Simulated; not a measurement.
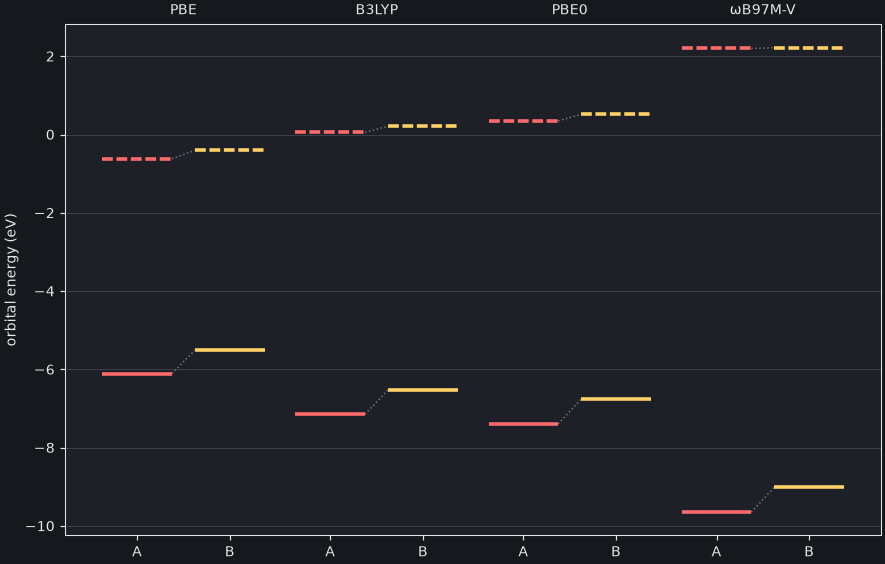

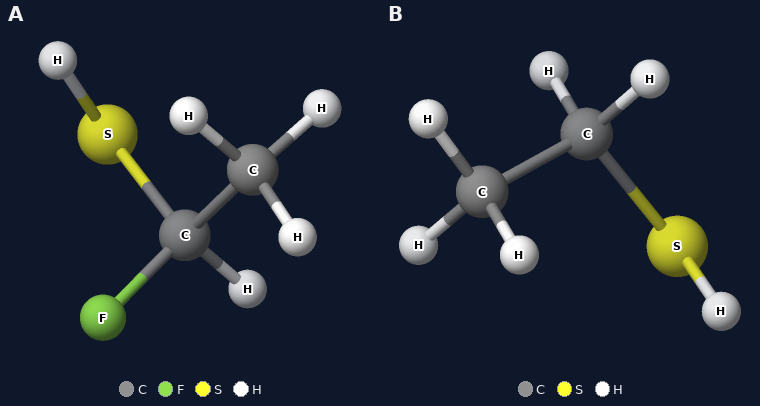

One change: A, C₂H₅FS (SMILES C[C@@H](F)S), becomes B, C₂H₆S (SMILES CCS). F on C is replaced by H. HOMO (solid) and LUMO (dashed) computed in def2-TZVPP at PBE0-D4/def2-TZVP geometries, both minima by their frequencies, gas phase. Empty levels above zero depend strongly on the basis.

Q: What does the change do to HOMO and LUMO?

A: PBE: the HOMO rises by 0.60 eV, the LUMO rises by 0.21 eV, and the separation goes from 5.49 to 5.10 eV. B3LYP: the HOMO rises by 0.63 eV, the LUMO rises by 0.16 eV, and the separation goes from 7.20 to 6.74 eV. PBE0: the HOMO rises by 0.64 eV, the LUMO rises by 0.17 eV, and the separation goes from 7.74 to 7.27 eV. ωB97M-V: the HOMO rises by 0.65 eV, the LUMO rises by 0.02 eV, and the separation goes from 11.85 to 11.22 eV.

Q: Do the functionals agree on the effect?

A: They agree on the direction for both levels; the HOMO shift lies between 0.60 and 0.65 eV and the LUMO shift between 0.02 and 0.21 eV, while the separations themselves differ by up to 6.4 eV between functionals.
